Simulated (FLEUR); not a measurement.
# 1 ML Co on Au(111), 3 substrate layers: anisotropy by force theorems

One state of 1 ML Co on Au(111), 3 substrate layers is converged without symmetry. Force theorems then give its anisotropy.

Main program and level: FLEUR MaX-R8.1; PBE; all-electron FLAPW film, Dirac cores, scalar-relativistic bands.

### 1. Starting point

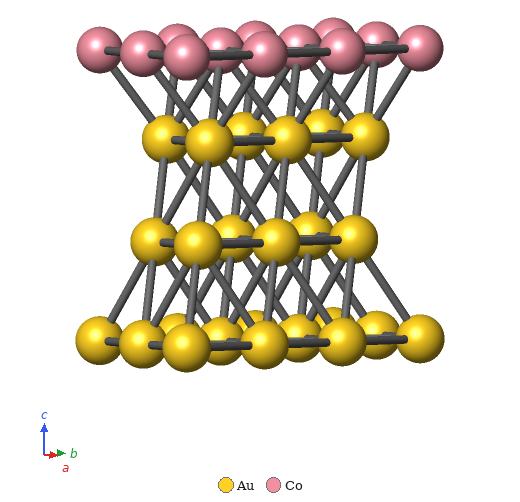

Start, viewed from the side, with the c axis up; gold yellow, cobalt pink. 2×3×1 cells are drawn. Some periodic images of atoms are drawn too.

The cell holds 4 atoms: 3 Au and 1 Co. Cell: a = 2.884 Å, b = 2.884 Å, c = 20.824 Å, α = 90.0°, β = 90.0°, γ = 120.0°. Pseudomorphic film, hard-sphere layer spacings, unrelaxed. Vacuum lies along c.

### 2. Self-consistent state

The force theorems are single passes in this state's potential, so it has to be converged first.

No symmetry is used, so that later steps may turn the spins freely; k and −k are joined. FLEUR takes the sheet as a true film: the images along c are dropped, heights are typed in bohr, and the vacuum on both sides is semi-infinite. inpgen writes inp.xml from crystal.txt; cutoffs, mixing, functional, smearing and local orbitals are then set in the file. The k list scf (kpts.xml, not shown) is a Γ-centred 10×10×1 mesh; where the ranks do not divide the number of points, some are split in two of half the weight.

inp.xml

```
<?xml version="1.0" encoding="UTF-8" standalone="no"?>
<fleurInput fleurInputVersion="0.39">
   <comment>
      CoAu3
   </comment>
   <calculationSetup>
      <cutoffs Kmax="3.6" Gmax="10.8" GmaxXC="10.8" numbands="0"/>
      <scfLoop itmax="150" minDistance="0.00002" maxIterBroyd="15" imix="Anderson" alpha="0.03" precondParam="0.0" spinf="2.0" sdNocoIR="T"/>
      <coreElectrons ctail="F" frcor="F" kcrel="0" coretail_lmax="0"/>
      <xcFunctional name="pbe" relativisticCorrections="F"/>
      <magnetism jspins="2" l_noco="F" l_ss="F">
         <qss>0.0 0.0 0.0</qss>
         <mtNocoParams l_mperp="F" l_mtNocoPot="F" l_relaxSQA="F" mag_mixing_scheme="0" mix_RelaxWeightOffD="1.0" l_constrained="F" mix_constr="1.0"/>
         <sourceFreeMag l_sourceFree="F" l_scaleMag="F" mag_scale="1.0"/>
      </magnetism>
      <soc l_soc="F" theta="0.0" phi="0.0" spav="F"/>
      <expertModes spex="0" secvar="F"/>
      <geometryOptimization l_f="F" forcealpha="1.0" forcemix="BFGS" epsdisp="0.00001" epsforce="0.00001"/>
      <ldaU l_linMix="F" mixParam="0.05" spinf="1.0"/>
   </calculationSetup>
   <cell>
      <bzIntegration valenceElectrons="68.0" mode="hist" fermiSmearingEnergy="0.00183747">
         <kPointListSelection listName="scf"/>
         <xi:include xmlns:xi="http://www.w3.org/2001/XInclude" href="kpts.xml"> </xi:include>
      </bzIntegration>
      <xi:include xmlns:xi="http://www.w3.org/2001/XInclude" href="sym.xml"> </xi:include>
      <filmLattice scale="1.0" dVac="18.54" dTilda="21.04">
         <bravaisMatrixFilm>
            <row-1>    5.4494027270181657     0.0000001156701361</row-1>
            <row-2>   -2.7247014636929130     4.7193211392160981</row-2>
         </bravaisMatrixFilm>
         <vacuumEnergyParameters vacuum="1" spinUp="-.25" spinDown="-.25"/>
         <vacuumEnergyParameters vacuum="2" spinUp="-.25" spinDown="-.25"/>
      </filmLattice>
   </cell>
   <atomSpecies>
      <species name="Gold (Au)" element="Au" atomicNumber="79">
         <mtSphere radius="2.42" gridPoints="801" logIncrement="0.017"/>
         <atomicCutoffs lmax="10" lnonsphr="8"/>
         <electronConfig flipSpins="F">
            <coreConfig>(1s1/2) (2s1/2) (2p1/2) (2p3/2) (3s1/2) (3p1/2) (3p3/2) (4s1/2) (3d3/2) (3d5/2) (4p1/2) (4p3/2) (5s1/2) (4d3/2) (4d5/2) (4f5/2) (4f7/2)</coreConfig>
            <valenceConfig>(5p1/2) (5p3/2) (6s1/2) (5d3/2) (5d5/2)</valenceConfig>
            <stateOccupation state="(6s1/2)" spinUp="0.500000" spinDown="0.500000"/>
         </electronConfig>
         <energyParameters s="6" p="6" d="5" f="5"/>
         <lo type="SCLO" l="1" n="5" eDeriv="0"/>
      </species>
      <species name="Cobalt (Co2.001" element="Co" atomicNumber="27">
         <mtSphere radius="2.42" gridPoints="801" logIncrement="0.015"/>
         <atomicCutoffs lmax="10" lnonsphr="8"/>
         <electronConfig flipSpins="F">
            <coreConfig>(1s1/2) (2s1/2) (2p1/2) (2p3/2)</coreConfig>
            <valenceConfig>(3s1/2) (3p1/2) (3p3/2) (4s1/2) (3d3/2) (3d5/2)</valenceConfig>
            <stateOccupation state="(3d3/2)" spinUp="1.5005" spinDown="1.2995"/>
            <stateOccupation state="(3d5/2)" spinUp="3.0" spinDown="1.2"/>
         </electronConfig>
         <energyParameters s="4" p="4" d="3" f="4"/>
         <lo type="SCLO" l="0" n="3" eDeriv="0"/>
         <lo type="SCLO" l="1" n="3" eDeriv="0"/>
      </species>
   </atomSpecies>
   <atomGroups>
      <atomGroup species="Gold (Au)">
         <filmPos label="                   1">.0000000000 .0000000000 -6.4481936802</filmPos>
         <force calculate="T" relaxXYZ="TTT"/>
         <nocoParams  alpha="0.0" beta="0.0"/>
      </atomGroup>
      <atomGroup species="Gold (Au)">
         <filmPos label="                   2">-1.000/3.000 1.000/3.000 -1.9986382067</filmPos>
         <force calculate="T" relaxXYZ="TTT"/>
         <nocoParams  alpha="0.0" beta="0.0"/>
      </atomGroup>
      <atomGroup species="Gold (Au)">
         <filmPos label="                   3">1.000/3.000 -1.000/3.000 2.4508779143</filmPos>
         <force calculate="T" relaxXYZ="TTT"/>
         <nocoParams  alpha="0.0" beta="0.0"/>
      </atomGroup>
      <atomGroup species="Cobalt (Co2.001">
         <filmPos label="                   4">.0000000000 .0000000000 6.4481936802</filmPos>
         <force calculate="T" relaxXYZ="TTT"/>
         <nocoParams  alpha="0.0" beta="0.0"/>
      </atomGroup>
   </atomGroups>
   <output dos="F" band="F" slice="F">
      <bandDOS minEnergy="-.5*Htr" maxEnergy="0.5*Htr" sigma="0.015" storeEVData="T"/>
      <plotting iplot="0" polar="F">
         <plot TwoD="T" vec1="  1.0  0.0  0.0" vec2="  0.0  1.0  0.0" vec3="  0.0  0.0  1.0" zero="  0.0  0.0 -0.5" file="plot"/>
      </plotting>
      <moessbauerParams electricFieldGradient="F" isomerShift="F" coreHyperfine="F" valenceHyperfine="F"/>
   </output>
</fleurInput>
```

crystal.txt

```
CoAu3
&input film=T cartesian=F /
2.88369973621  0.00000006121  0.00000000000
-1.44184992112  2.49735719784  0.00000000000
0.00000000000  0.00000000000  1.00000000000
1.8897261246
1.0 1.0 1.0

4
79 0.00000000000  0.00000000000  -6.44819368024
79 0.66666666667  0.33333333333  -1.99863820668
79 0.33333333333  0.66666666667  2.45087791431
27 0.00000000000  0.00000000000  6.44819368024 : 2.001

&kpt div1=10 div2=10 div3=1 gamma=T /
```

Started as:

```sh
OMP_NUM_THREADS=1 inpgen -f crystal.txt -nosym -noco > inpgen.log  # inp.xml is then edited as shown
OMP_NUM_THREADS=1 mpirun -n 4 fleur_MPI > fleur.log
```

What it wrote:

```text
Welcome to FLEUR        (www.flapw.de)
      MaX-Release 8.1          (www.max-centre.eu)

 ========== k-point set info ==========
 Selected k-point list: scf
 k-point list type: mesh
 0 x 0 x 0
 Number of k points: 52

 ------------Calculation Setup---------------------------
 Number of MPI-tasks      :            4
 Number of PE/node        :            4
 Number of OMP-threads    :            1
 k-points in parallel     :            4
 pe's per k-point         :            1
 No of k-point loops      :           13
 Eigenvalue solver        :       lapack
 Number of basis functions:          463
 Approximate size of matrices (H+S) per k-point:         0.006 GB
 --------------------------------------------------------
 Iteration:     1   Distance:      43.25709187 me/bohr^3
 Iteration:     2   Distance:      31.87690899 me/bohr^3
 Iteration:     3   Distance:      22.79732325 me/bohr^3
 Iteration:     4   Distance:      19.60511078 me/bohr^3
 Iteration:     5   Distance:      10.26237174 me/bohr^3
 Iteration:     6   Distance:      14.02023380 me/bohr^3
 Iteration:     7   Distance:       7.28168811 me/bohr^3
 Iteration:     8   Distance:       4.99302268 me/bohr^3
 Iteration:     9   Distance:       5.30787496 me/bohr^3
 Iteration:    10   Distance:       4.25731143 me/bohr^3
[... 47 iterations left out ...]
 Iteration:    58   Distance:       0.00009871 me/bohr^3
 Iteration:    59   Distance:       0.00010429 me/bohr^3
 Iteration:    60   Distance:       0.00015148 me/bohr^3
 Iteration:    61   Distance:       0.00011429 me/bohr^3
 Iteration:    62   Distance:       0.00011007 me/bohr^3
 Iteration:    63   Distance:       0.00006701 me/bohr^3
 Iteration:    64   Distance:       0.00006270 me/bohr^3
 Iteration:    65   Distance:       0.00005358 me/bohr^3
 Iteration:    66   Distance:       0.00002921 me/bohr^3
 Iteration:    67   Distance:       0.00001036 me/bohr^3

 ********************************************************************
 Run finished successfully
 Stop message:
   all done
 ********************************************************************

--- out.xml (last complete iteration) ---
<iteration numberForCurrentRun="   67" overallNumber="   67">
         [... left out ...]
         <bandgap value="0.0036750978" units="eV"/>
         <sumValenceSingleParticleEnergies value="-75.0836212304" units="Htr"/>
         <FermiEnergy value="-0.1757429412" units="Htr"/>
         <valenceDensity>
            <mtCharges spin="1">
               <mtCharge atomType="1" total="7.5728399" s="0.2289082" p="3.0903717" d="4.2411559" f="0.0097505"/>
               <mtCharge atomType="2" total="7.6040716" s="0.2229468" p="3.1201247" d="4.2439044" f="0.0135367"/>
               <mtCharge atomType="3" total="7.6180914" s="0.2338793" p="3.1290237" d="4.2380093" f="0.0135850"/>
               <mtCharge atomType="4" total="8.9156721" s="1.1878269" p="3.1085532" d="4.6093036" f="0.0073679"/>
            </mtCharges>
            <mtCharges spin="2">
               <mtCharge atomType="1" total="7.5754186" s="0.2336523" p="3.0898351" d="4.2395192" f="0.0097662"/>
               <mtCharge atomType="2" total="7.6009592" s="0.2259620" p="3.1165670" d="4.2413736" f="0.0135139"/>
               <mtCharge atomType="3" total="7.5982368" s="0.2422645" p="3.1383636" d="4.2002118" f="0.0139739"/>
               <mtCharge atomType="4" total="6.9639850" s="1.1950972" p="3.1333861" d="2.6250392" f="0.0078441"/>
            </mtCharges>
            <spinDependentCharge spin="1" total="34.9251157" interstitial="3.1220886" mtSpheres="31.7106751" vacuum1="0.0368000" vacuum2="0.0555520"/>
            <spinDependentCharge spin="2" total="33.0748847" interstitial="3.2237928" mtSpheres="29.7385996" vacuum1="0.0557880" vacuum2="0.0567043"/>
            <totalCharge value="68.0000003164"/>
         </valenceDensity>
         [... left out ...]
         <allElectronCharges>
            <spinDependentCharge spin="1" total="132.9251157" interstitial="3.1235808" mtSpheres="129.7091829" vacuum1="0.0368000" vacuum2="0.0555520"/>
            <spinDependentCharge spin="2" total="131.0748847" interstitial="3.2252858" mtSpheres="127.7371066" vacuum1="0.0557880" vacuum2="0.0567043"/>
            <totalCharge value="264.0000003407"/>
         </allElectronCharges>
         <magneticMomentsInMTSpheres units="muBohr">
            <globalMagMoment atomType="1" vec="0.00000   0.00000  -0.00258"/>
            <localMagMoment atomType="1" vec="0.00000   0.00000  -0.00258"/>
            <globalMagMoment atomType="2" vec="0.00000   0.00000   0.00311"/>
            <localMagMoment atomType="2" vec="0.00000   0.00000   0.00311"/>
            <globalMagMoment atomType="3" vec="0.00000   0.00000   0.01986"/>
            <localMagMoment atomType="3" vec="0.00000   0.00000   0.01986"/>
            <globalMagMoment atomType="4" vec="0.00000   0.00000   1.95169"/>
            <localMagMoment atomType="4" vec="0.00000   0.00000   1.95169"/>
         </magneticMomentsInMTSpheres>
         <moessbauerParams unitsHFF="kG" unitsIS="e/bohr^3" unitsEFG="Htr/bohr^2">
         </moessbauerParams>
         <totalEnergy value="   -58537.1766308057" units="Htr">
            <sumOfEigenvalues value="   -36079.2621844219">
               <coreElectrons value="-36004.1785631915"/>
               <valenceElectrons value="-75.0836212304"/>
            </sumOfEigenvalues>
            <densityCoulombPotentialIntegral value="-101646.7503882167"/>
            <densityEffectivePotentialIntegral value="-103159.2921209683"/>
            <chargeDenXCDenIntegral value="-1156.2014069109"/>
            <FockExchangeEnergyValence value="0.0000000000"/>
            <FockExchangeEnergyCore value="0.0000000000"/>
            <atomTypeDependentContributions atomType="1">
               <electronNucleiInteractionDifferentMTs value="23966.5746540001"/>
               <MadelungTerm value="-22.4617620983"/>
            </atomTypeDependentContributions>
            <atomTypeDependentContributions atomType="2">
               <electronNucleiInteractionDifferentMTs value="23967.6961024503"/>
               <MadelungTerm value="-21.0104677953"/>
            </atomTypeDependentContributions>
            <atomTypeDependentContributions atomType="3">
               <electronNucleiInteractionDifferentMTs value="23967.6700392856"/>
               <MadelungTerm value="-20.8789153629"/>
            </atomTypeDependentContributions>
            <atomTypeDependentContributions atomType="4">
               <electronNucleiInteractionDifferentMTs value="1667.1162872370"/>
               <MadelungTerm value="-4.2217381032"/>
            </atomTypeDependentContributions>
            <tkbTimesEntropy value="0.0011422045"/>
            <freeEnergy value="-58537.1777730102"/>
            <extrapolationTo0K value="-58537.1772019079"/>
         </totalEnergy>
         <densityConvergence units="me/bohr^3">
            <chargeDensity spin="1" distance="0.0000044264"/>
            <chargeDensity spin="2" distance="0.0000086249"/>
            <overallChargeDensity distance="0.0000103596"/>
            <spinDensity distance="0.0000089802"/>
         </densityConvergence>
      </iteration>
```

Elapsed: 8.4 min, on 4 MPI ranks of Arm Neoverse V2, shared host; peak memory 1.1 GiB.

Spin moment in the muffin-tin sphere by atom:

```tsv
atom	spin moment in the muffin-tin sphere (μB)
Au1	0.00
Au2	0.00
Au3	0.02
Co4	1.95
```

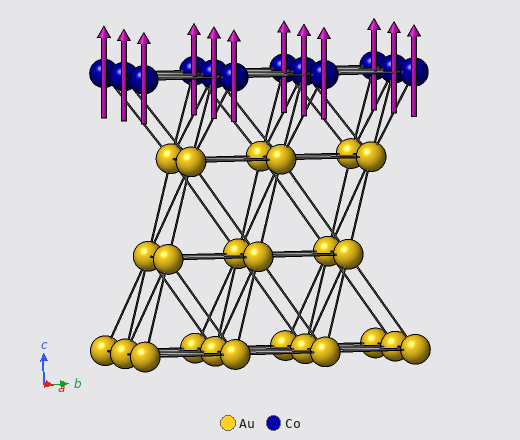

Spin moment in the muffin-tin sphere as arrows, the longest 1.95 μB. Up and down stand for the sign. Arrows give size and sign along the axis of quantisation, drawn up and down the page. 2×3×1 cells are drawn. Some periodic images of atoms are drawn too.

Read from the output:

```
free energy                                                       : -1592877.7541 eV
program's band gap on this mesh (in a metal only a level spacing) : 0.003675 eV
magnetization                                                     : 1.850 μB
final state                                                       : ferromagnetic
```

After 67 cycles the largest moment stands at 1.95 μB.

### 3. Energy against the direction of the moments, rung 1

Anisotropy is a small difference, so it is taken from sums over occupied states at a frozen potential, where most errors cancel.

One pass with spin–orbit coupling for each direction, from the saved density. The k list mae (kpts.xml, not shown) is a Γ-centred 16×16×1 mesh.

Changes to inp.xml since step 2:

```diff
@@ -6,4 +6,4 @@
    <calculationSetup>
-      <cutoffs Kmax="3.6" Gmax="10.8" GmaxXC="10.8" numbands="0"/>
-      <scfLoop itmax="150" minDistance="0.00002" maxIterBroyd="15" imix="Anderson" alpha="0.03" precondParam="0.0" spinf="2.0" sdNocoIR="T"/>
+      <cutoffs Kmax="3.6" Gmax="10.8" GmaxXC="10.8" numbands="132"/>
+      <scfLoop itmax="1" minDistance="0.00002" maxIterBroyd="15" imix="Anderson" alpha="0.03" precondParam="0.0" spinf="2.0" sdNocoIR="T"/>
       <coreElectrons ctail="F" frcor="F" kcrel="0" coretail_lmax="0"/>
@@ -15,3 +15,3 @@
       </magnetism>
-      <soc l_soc="F" theta="0.0" phi="0.0" spav="F"/>
+      <soc l_soc="T" theta="0.0" phi="0.0" spav="F"/>
       <expertModes spex="0" secvar="F"/>
@@ -22,3 +22,3 @@
       <bzIntegration valenceElectrons="68.0" mode="hist" fermiSmearingEnergy="0.00183747">
-         <kPointListSelection listName="scf"/>
+         <kPointListSelection listName="mae"/>
          <xi:include xmlns:xi="http://www.w3.org/2001/XInclude" href="kpts.xml"> </xi:include>
@@ -90,2 +90,5 @@
    </output>
+   <forceTheorem>
+      <MAE theta="0.0 1.5707963 1.5707963" phi="0.0 0.0 1.5707963"/>
+   </forceTheorem>
 </fleurInput>
```

Started as:

```sh
OMP_NUM_THREADS=1 mpirun -n 4 fleur_MPI -warn_only > fleur.log
```

What it wrote:

```text
[banner, memory and clock lines left out]
Welcome to FLEUR        (www.flapw.de)
      MaX-Release 8.1          (www.max-centre.eu)

 ========== k-point set info ==========
 Selected k-point list: mae
 k-point list type: mesh
 0 x 0 x 0
 Number of k points: 256

 [... set-up left out ...]
 ********************************************************************
 Run finished successfully
 Stop message:
   Forcetheorem MAE
 ********************************************************************

--- out.xml (force theorem) ---
<Forcetheorem_MAE Angles="3" units="Htr">
            <Angle theta="0.0000000" phi="0.0000000" ev-sum="-75.206340636"/>
            <Angle theta="1.5707963" phi="0.0000000" ev-sum="-75.206382178"/>
            <Angle theta="1.5707963" phi="1.5707963" ev-sum="-75.206382120"/>
         </Forcetheorem_MAE>
```

Elapsed: 2 min, on 4 MPI ranks; peak memory 1.5 GiB; 7.9 min of CPU time.

Anisotropy energies, by row:

```tsv
axis	x	y	z	band energy less the first axis' (meV a cell)
z	0	0	1	0
x	1	0	0	-1.13
y	0	1	0	-1.129
```

Shape anisotropy is not in these numbers.

### 4. Energy against the direction of the moments, rung 2

A second rung shows how far the first can be trusted.

The k list mae (kpts.xml, not shown) is a Γ-centred 26×26×1 mesh.

inp.xml is that of step 3.

What it wrote:

```text
[banner, memory and clock lines left out]
Welcome to FLEUR        (www.flapw.de)
      MaX-Release 8.1          (www.max-centre.eu)

 ========== k-point set info ==========
 Selected k-point list: mae
 k-point list type: mesh
 0 x 0 x 0
 Number of k points: 676

 [... set-up left out ...]
 ********************************************************************
 Run finished successfully
 Stop message:
   Forcetheorem MAE
 ********************************************************************

--- out.xml (force theorem) ---
<Forcetheorem_MAE Angles="3" units="Htr">
            <Angle theta="0.0000000" phi="0.0000000" ev-sum="-75.206414314"/>
            <Angle theta="1.5707963" phi="0.0000000" ev-sum="-75.206451665"/>
            <Angle theta="1.5707963" phi="1.5707963" ev-sum="-75.206451669"/>
         </Forcetheorem_MAE>
```

Run time: 5.1 min. Hardware: 4 MPI ranks; peak memory 3.1 GiB; 20 min of CPU time.

Anisotropy energies, by row:

```tsv
axis	x	y	z	band energy less the first axis' (meV a cell)
z	0	0	1	0
x	1	0	0	-1.016
y	0	1	0	-1.016
```

(Continued in part 2 of 2.)

[Logs and program files are shortened in this print: banners, set-up blocks, solver, clock and traceback lines can be left out without a mark of their own.]

[Logs are printed without paths, hosts, clocks, repeated set-up lines and the standing remarks that a program may print on its own settings, such as how far it seeks lower states.]

[Hosts, paths, dates, database ids (printed as entryN), source tags and the programs' standing remarks are cut or masked in the printed files.]

[Where a cell is said to come from a database of computed structures, the database is the Materials Project.]
